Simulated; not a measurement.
## Ligand exchange: Cu(CH3)(NH3) + C2H8GaN → Cu(NH2)(NH3) + C3H9Ga

Species: Cu(CH3)(NH3), singlet; C2H8GaN `C[CH2][GaH][NH2]`, singlet; Cu(NH2)(NH3), singlet; C3H9Ga `C[CH2][GaH][CH3]`, singlet. The partners trade CH3 for NH2: Cu–CH3 and Ga–NH2 bonds give way to Cu–NH2 and Ga–CH3.

Shapes, held fixed at every level: PBE0-D4/def2-TZVP. Flexible molecules stand in one conformer, not always the lowest. Programs: an electronic-structure code. Electronic energies: no zero-point or thermal term.

```json
{"level": "HF/def2-SVP", "kind": "Hartree–Fock", "ΔE (kJ/mol)": "+55.1", "core time (sum over the molecules)": "–"}
{"level": "HF/def2-TZVPP", "kind": "Hartree–Fock", "ΔE (kJ/mol)": "+40.9", "core time (sum over the molecules)": "–"}
{"level": "BHLYP-D4/def2-TZVPP", "kind": "global hybrid", "ΔE (kJ/mol)": "+42.4", "core time (sum over the molecules)": "42 s"}
{"level": "PBE0-D4/def2-TZVPP", "kind": "global hybrid", "ΔE (kJ/mol)": "+40.6", "core time (sum over the molecules)": "40 s"}
{"level": "r2SCAN0-D4/def2-TZVPP", "kind": "global hybrid", "ΔE (kJ/mol)": "+41.9", "core time (sum over the molecules)": "67 s"}
{"level": "wB97M-V/def2-TZVPP", "kind": "range-separated hybrid", "ΔE (kJ/mol)": "+41.4", "core time (sum over the molecules)": "2.6 min"}
{"level": "wB97X-V/def2-TZVPP", "kind": "range-separated hybrid", "ΔE (kJ/mol)": "+39.1", "core time (sum over the molecules)": "1.8 min"}
```

wB97X-V/def2-TZVPP gives ΔE = +39.1 kJ/mol; the levels span +39.1 to +55.1. The median of the levels is +41.4. No measured value is set beside it here. Relativity is left out for Ga unless named. Core time is wall time times threads, on shared x86 and Arm servers, and rough.

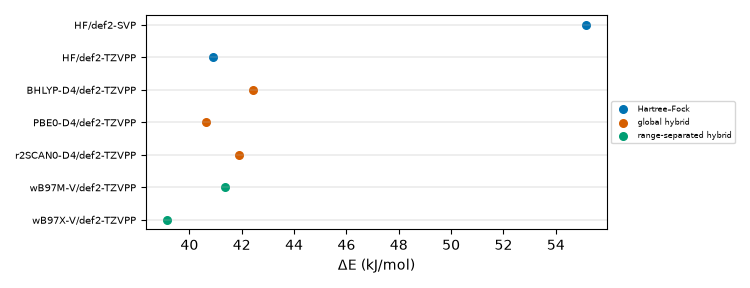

The values of the table, level by level.

Timing: 31 timed runs behind this (inputs of 8 to 13 atoms) needed 1.8 s to 3.2 min of wall time each (median 6 s), on 4 threads of Arm Neoverse V1 or Arm Neoverse V2 (where recorded). Among them: PBE0-D4/def2-TZVPP single point (4 runs), 1.8 to 3.2 s each; r2SCAN0-D4/def2-TZVPP single point (4 runs), 3.1 to 6 s each; wB97X-V/def2-TZVPP single point (4 runs), 5.5 to 8.5 s each; PBE0-D4/def2-TZVP vibrational analysis (3 runs), 63 s to 2.8 min each. This isn't a like-for-like benchmark. Some hosts were shared, and the program was a development build.
